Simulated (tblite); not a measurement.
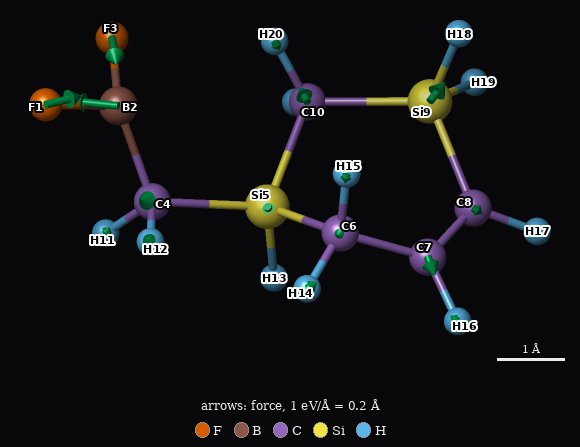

Starting geometry of C5H11BF2Si2 with the computed forces as green arrows. The picture is a ball-and-stick view, seen at a tilt.

Theory: GFN2-xTB geometry optimisation, gas phase (tblite 0.8.0). 

Question: Is this structure relaxed? If not, where do the atoms go?

Answer: It isn't relaxed: the largest force vector, on the B atom, is 4.04 eV/Å. The final displacements have little in common with the starting forces (cosine between the two patterns 0.19). The energy falls by 141.0 kJ/mol in 165 geometry steps. The largest move after the best rigid fit is that of an F atom, 1.84 Å. Largest moves by element: F 1.84 Å, H 1.07 Å, C 0.62 Å, B 0.49 Å, Si 0.31 Å. Near-neighbour distances that change, for instance: B–F 1.457 → 1.325 Å, C–Si 1.847 → 1.930 Å, C–Si 1.824 → 1.876 Å, C–Si 1.847 → 1.897 Å. Bond angles that change, for instance: F–B–C 114.4° → 123.3°, C–Si–C 113.0° → 105.6°, Si–C–H 105.3° → 111.2°. Among other motions, torsion angles change about C–Si by about 35°, C–Si by about 30°, C–Si by about 20°. The run took 1.8 s on 1 thread of Arm Neoverse V1 (shared host).
